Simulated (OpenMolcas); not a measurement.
## Single-point calculation, with input and output: BBr$_{3}$ (part 1 of 2)

- system: BBr$_{3}$, SMILES BrB(Br)Br
- method: CASPT2/ANO-S-VDZP (OpenMolcas 26.06)

The atoms were displaced at random from an optimised geometry.

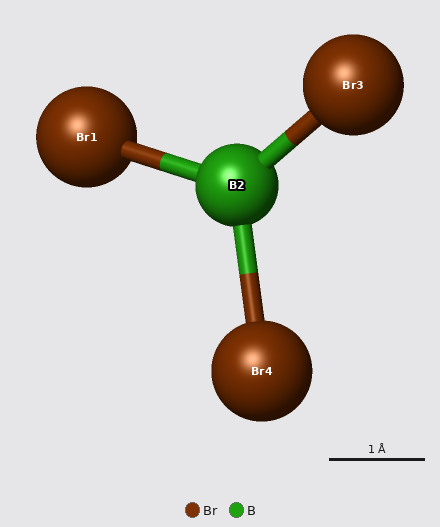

*The structure as given in the input (ball-and-stick view, seen at a tilt; atoms are numbered from 1 in the order of the input).*

Bond lengths as drawn: B–Br 1.78 to 1.97 Å.

## Input
```
&GATEWAY
 Coord
 4
 angstrom
 Br      -1.584534      -0.984993       0.550982
 B        0.122111      -0.112967       0.092780
 Br       1.751905      -0.486183       0.695025
 Br      -0.114865       1.455648      -1.083482
 Basis=ANO-S-VDZP
 Group=NoSym
 RICD

&SEWARD

&RASSCF
 FileOrb=$CurrDir/step2.RasOrb
 Spin=1
 Nactel=8 0 0
 Inactive=51
 Ras2=8
 OrbListing=Nothing
 OrbAppear=Compact

&CASPT2
 IPEA=0.5
 Sig2=0.3
```

Command:
```bash
export MOLCAS_MEM=1860
pymolcas step10.inp > step10.log
```

## The program's output
```
--- Start Module: gateway ---

                                              &GATEWAY

                       available to each process: 1.9 GB of memory, 1 thread

++    Symmetry information:
      ---------------------

                    Character Table for C1

                             E
                    a        1  x, y, xy, Rz, z, xz, Ry, yz, Rx, I
--

++    Basis set information:
      ----------------------

      Basis set label: BR.ANO-S...5S4P2D.

      Electronic valence basis set:
      ------------------
      Associated Effective Charge  35.000000 au
      Associated Actual Charge     35.000000 au
      Nuclear Model: Point charge

      Shell  nPrim  nBasis  Cartesian Spherical Contaminant
         s      17       5        X
         p      15       4        X
         d       9       2                 X

      Basis set label: B.ANO-S...3S2P1D.

      Electronic valence basis set:
      ------------------
      Associated Effective Charge   5.000000 au
      Associated Actual Charge      5.000000 au
      Nuclear Model: Point charge

      Shell  nPrim  nBasis  Cartesian Spherical Contaminant
         s      10       3        X
         p       6       2        X
         d       3       1                 X

      Basis set label: BR.ANO-S...5S4P2D.

      Electronic valence basis set:
      ------------------
      Associated Effective Charge  35.000000 au
      Associated Actual Charge     35.000000 au
      Nuclear Model: Point charge

      Shell  nPrim  nBasis  Cartesian Spherical Contaminant
         s      17       5        X
         p      15       4        X
         d       9       2                 X
--

++    Molecular structure info:
      -------------------------

                    ************************************************
                    **** Cartesian Coordinates / bohr, angstrom ****
                    ************************************************

     Center  Label                x              y              z                     x              y              z
        1      BR1             -2.994335      -1.861367       1.041205             -1.584534      -0.984993       0.550982
        2      B2               0.230756      -0.213477       0.175329              0.122111      -0.112967       0.092780
        3      BR3              3.310621      -0.918753       1.313407              1.751905      -0.486183       0.695025
        4      BR4             -0.217063       2.750776      -2.047484             -0.114865       1.455648      -1.083482

                    ***************************************
                    *    InterNuclear Distances / bohr    *
                    ***************************************

               1 BR1           2 B2            3 BR3           4 BR4
    1 BR1      0.000000
    2 B2       3.723775        0.000000
    3 BR3      6.380837        3.358303        0.000000
    4 BR4      6.206859        3.732055        6.099638        0.000000

                    *******************************************
                    *    InterNuclear Distances / angstrom    *
                    *******************************************

               1 BR1           2 B2            3 BR3           4 BR4
    1 BR1      0.000000
    2 B2       1.970537        0.000000
    3 BR3      3.376594        1.777138        0.000000
    4 BR4      3.284529        1.974918        3.227789        0.000000
--

            Nuclear Potential Energy            736.17097473 au

--- Stop Module: gateway /rc=_RC_ALL_IS_WELL_ ---
--- Module gateway spent 1 second ---

--- Start Module: seward ---

                                              &SEWARD

                       available to each process: 1.9 GB of memory, 1 thread

               SEWARD will generate:
                  Multipole Moment integrals up to order  2
                  Kinetic Energy integrals
                  Nuclear Attraction integrals (point charge)
                  One-Electron Hamiltonian integrals
                  Velocity integrals
                  Orbital angular momentum around (  0.0419  -0.0188   0.1056 )
                  Velocity quadrupole around (  0.0419  -0.0188   0.1056 )
                  RI decomposed two-electron repulsion integrals stored Cholesky style
                   - acCD auxiliary basis
                   - CD Threshold:   1.00E-04

                   Integrals are discarded if absolute value <: 1.00E-14
                   Integral cutoff threshold is set to       <: 1.00E-16

            Nuclear Potential Energy            736.17097473 au

      Basis set specifications :
      Symmetry species         a
      Basis functions           95

--- Stop Module: seward /rc=_RC_ALL_IS_WELL_ ---
--- Module seward spent 1 second ---

--- Start Module: rasscf ---

                                              &RASSCF

                       available to each process: 1.9 GB of memory, 1 thread

      Header of the ONEINT file:
      --------------------------

      OrdInt status: non-squared

      Cartesian coordinates in angstrom:
      -----------------------------------------------------
      No.  Label        X            Y            Z
      -----------------------------------------------------
       1   BR1       -1.58453400  -0.98499300   0.55098200
       2   B2         0.12211100  -0.11296700   0.09278000
       3   BR3        1.75190500  -0.48618300   0.69502500
       4   BR4       -0.11486500   1.45564800  -1.08348200
      -----------------------------------------------------
      Nuclear repulsion energy =  736.17097473

++    Wave function specifications:
      -----------------------------

      Number of closed shell electrons         102
      Number of electrons in active shells       8
      Max number of holes in RAS1 space          0
      Max nr of electrons in RAS3 space          0
      Number of inactive orbitals               51
      Number of active orbitals                  8
      Number of secondary orbitals              36
      Spin quantum number                      0.0
      State symmetry                             1
--

++    Orbital specifications:
      -----------------------

      Symmetry species                           1
                                                 a
      Frozen orbitals                            0
      Inactive orbitals                         51
      Active orbitals                            8
      RAS1 orbitals                              0
      RAS2 orbitals                              8
      RAS3 orbitals                              0
      Secondary orbitals                        36
      Deleted orbitals                           0
      Number of basis functions                 95
--

++    CI expansion specifications:
      ----------------------------

      Number of CSFs                          1764
      Number of spin combinations             2485
      Number of determinants                  4900
      Number of root(s) required                 1
      Root chosen for geometry opt.              1
      CI root used                               1

      highest root included in the CI            1
      max. size of the explicit Hamiltonian    200
--

++    Optimization specifications:
      ----------------------------

      RASSCF algorithm: LK RI/DF
      Maximum number of macro iterations       200
      Maximum number of SX iterations          100
      Threshold for RASSCF energy            1.000E-08
      Threshold for max MO rotation          1.000E-01
      Threshold for max BLB element          1.000E-04
      Level shift parameter                  5.000E-01
      Make Quasi-Newton update
--

      The MO-coefficients are taken from the file:
      step2.RasOrb
      Title: RASSCF average (pseudo-natural) orbitals

      Total molecular charge    0.00

      ************************************************************************************************************************
      *                                            Wave function control section                                             *
      ************************************************************************************************************************

                                         RASSCF iterations: Energy and convergence statistics
                                         ----------------------------------------------------

          iter iter root      energy       change     param      element    value   shift minimum  type update hh:mm:ss
 Nr of preliminary CI iterations:   5
      Total energies have been shifted. Add                -7000.00 au
        1   1  101    1  -741.05245204    0.00E+00   2.28E-01*  55  63 1  2.14E-01*  0.14   0.00    SX    NO    0:00:00
        2   6  101    1  -741.82409650   -7.72E-01* -2.14E-01*  55  65 1 -1.04E-01*  0.00   0.00    SX    NO    0:00:00
        3   4  101    1  -742.09386854   -2.70E-01* -1.10E-01*  47  65 1  6.16E-02*  0.00   0.00    SX    NO    0:00:00
        4   3  101    1  -742.16734207   -7.35E-02*  8.64E-02   46  63 1 -2.49E-02*  0.00   0.00    SX    NO    0:00:00
        5   3   69    1  -742.18082414   -1.35E-02*  3.92E-02   46  63 1 -1.00E-02*  0.00   1.61    LS   YES    0:00:00
        6   3   76    1  -742.18303347   -2.21E-03* -2.27E-02    2  66 1  7.02E-03*  0.00   1.34    QN   YES    0:00:00
        7   4   99    1  -742.18431018   -1.28E-03* -1.44E-02   52  63 1 -2.93E-03*  0.00   1.72    LS   YES    0:00:00
        8   4   97    1  -742.18458820   -2.78E-04* -1.51E-02   46  64 1  3.55E-03*  0.00   1.16    QN   YES    0:00:00
        9   5   96    1  -742.18491270   -3.24E-04*  2.67E-02    2  66 1 -1.25E-03*  0.00   1.87    QN   YES    0:00:00
       10   5   93    1  -742.18523255   -3.20E-04*  3.80E-02   46  66 1  1.25E-03*  0.00   1.87    QN   YES    0:00:00
       11   6   95    1  -742.18551122   -2.79E-04*  4.95E-02   50  66 1  1.81E-03*  0.00   1.97    QN   YES    0:00:00
       12   6   94    1  -742.18578699   -2.76E-04*  5.18E-02   46  63 1 -1.94E-03*  0.00   1.79    QN   YES    0:00:00
       13   6   95    1  -742.18604415   -2.57E-04* -5.72E-02   46  63 1 -1.71E-03*  0.00   1.83    QN   YES    0:00:00
       14   6   92    1  -742.18632190   -2.78E-04* -5.81E-02   54  66 1  1.37E-03*  0.00   1.83    QN   YES    0:00:00
       15   5   90    1  -742.18662175   -3.00E-04* -4.70E-02   55  66 1 -1.67E-03*  0.00   1.74    QN   YES    0:00:00
       16   5  101    1  -742.18691572   -2.94E-04* -2.89E-02   55  66 1 -2.82E-03*  0.00   1.73    QN   YES    0:00:00
       17   5  101    1  -742.18716831   -2.53E-04* -1.94E-02   55  66 1 -2.66E-03*  0.00   1.70    QN   YES    0:00:00
       18   5   95    1  -742.18733341   -1.65E-04* -1.26E-02   55  66 1 -1.41E-03*  0.00   1.53    QN   YES    0:00:00
       19   5   82    1  -742.18739606   -6.27E-05* -6.74E-03   54  66 1 -4.20E-04*  0.00   1.37    QN   YES    0:00:00
       20   4   79    1  -742.18741096   -1.49E-05* -4.20E-03   54  79 1 -2.81E-04*  0.00   1.41    QN   YES    0:00:00
       21   4   71    1  -742.18741542   -4.46E-06* -2.49E-03   46  63 1 -1.86E-04*  0.00   1.46    QN   YES    0:00:00
       22   4   64    1  -742.18741687   -1.45E-06* -1.60E-03   54  66 1  7.93E-05   0.00   1.40    QN   YES    0:00:00
       23   4   56    1  -742.18741733   -4.63E-07* -1.44E-03   54  79 1  5.15E-05   0.00   1.52    QN   YES    0:00:00
       24   5   57    1  -742.18741768   -3.45E-07* -3.11E-03   46  63 1  6.33E-05   0.00   1.79    QN   YES    0:00:00
       25   5   68    1  -742.18741825   -5.76E-07* -7.83E-03   46  63 1  8.24E-05   0.00   2.34    QN   YES    0:00:00
       26   7   72    1  -742.18741966   -1.41E-06*  2.09E-02   54  66 1 -1.56E-04*  0.00   2.50    QN   YES    0:00:00
       27   7   74    1  -742.18742317   -3.51E-06*  4.30E-02   54  66 1 -3.15E-04*  0.00   2.16    QN   YES    0:00:00
       28   8   81    1  -742.18742967   -6.50E-06* -4.67E-02   54  66 1 -5.90E-04*  0.00   1.48    QN   YES    0:00:00
       29   7   83    1  -742.18743706   -7.39E-06* -4.20E-02   54  66 1 -8.35E-04*  0.00   1.43    QN   YES    0:00:00
       30   7   81    1  -742.18744866   -1.16E-05* -4.07E-02   54  66 1 -8.52E-04*  0.00   2.08    QN   YES    0:00:00
       31   7   77    1  -742.18746638   -1.77E-05* -2.27E-02   54  66 1 -4.16E-04*  0.00   1.64    LS   YES    0:00:00
       32   6   77    1  -742.18746942   -3.04E-06* -7.95E-03   54  66 1 -2.24E-04*  0.00   1.11    QN   YES    0:00:00
       33   6   72    1  -742.18747227   -2.85E-06* -7.91E-03   46  63 1 -1.07E-04*  0.00   1.23    QN   YES    0:00:00
       34   6   63    1  -742.18747330   -1.03E-06* -3.93E-03   55  66 1  7.26E-05   0.00   1.36    QN   YES    0:00:00
       35   6   58    1  -742.18747363   -3.28E-07*  2.98E-03   54  79 1  4.59E-05   0.00   1.38    QN   YES    0:00:00
       36   5   58    1  -742.18747376   -1.24E-07* -1.58E-03   50  66 1 -2.44E-05   0.00   1.41    QN   YES    0:00:00
       37   5   48    1  -742.18747382   -6.22E-08* -1.44E-03   54  79 1 -1.34E-05   0.00   1.81    QN   YES    0:00:00
       38   5   50    1  -742.18747388   -6.20E-08* -2.66E-03   54  79 1 -2.50E-05   0.00   2.41    QN   YES    0:00:00
       39   5   63    1  -742.18747400   -1.15E-07* -6.28E-03   54  79 1 -3.55E-05   0.00   2.35    QN   YES    0:00:00
       40   6   68    1  -742.18747427   -2.72E-07* -1.54E-02   46  63 1 -6.10E-05   0.00   2.50    QN   YES    0:00:00
       41   7   70    1  -742.18747494   -6.76E-07* -3.80E-02   50  66 1  1.06E-04*  0.00   2.50    QN   YES    0:00:00
       42   8   75    1  -742.18747666   -1.72E-06* -8.72E-02   50  66 1  1.81E-04*  0.00   2.50    QN   YES    0:00:00
       43   8   78    1  -742.18748025   -3.59E-06* -7.56E-02   50  66 1  3.00E-04*  0.00   1.31    QN   YES    0:00:00
       44   8   80    1  -742.18748288   -2.63E-06* -3.41E-02   54  64 1 -4.06E-04*  0.00   1.05    QN   YES    0:00:00
       45   7   80    1  -742.18748844   -5.56E-06* -6.24E-02   54  64 1 -3.56E-04*  0.00   2.50    QN   YES    0:00:00
       46   7   77    1  -742.18749863   -1.02E-05* -3.12E-02   54  63 1 -1.98E-04*  0.00   1.60    LS   YES    0:00:00
       47   6   77    1  -742.18750025   -1.61E-06* -1.95E-02   54  63 1 -1.87E-04*  0.00   1.18    QN   YES    0:00:00
       48   7   71    1  -742.18750108   -8.31E-07*  1.76E-02   54  92 1  2.24E-04*  0.00   0.82    QN   YES    0:00:00
       49   7   68    1  -742.18750191   -8.33E-07*  7.05E-03   54  79 1  9.33E-05   0.00   1.27    QN   YES    0:00:00
```

Run time: the OpenMolcas run behind this (4 atoms in its input) needed 27 s on one thread of Intel Xeon 6975P-C (Granite Rapids). The host was shared with other jobs, which can slow a run.
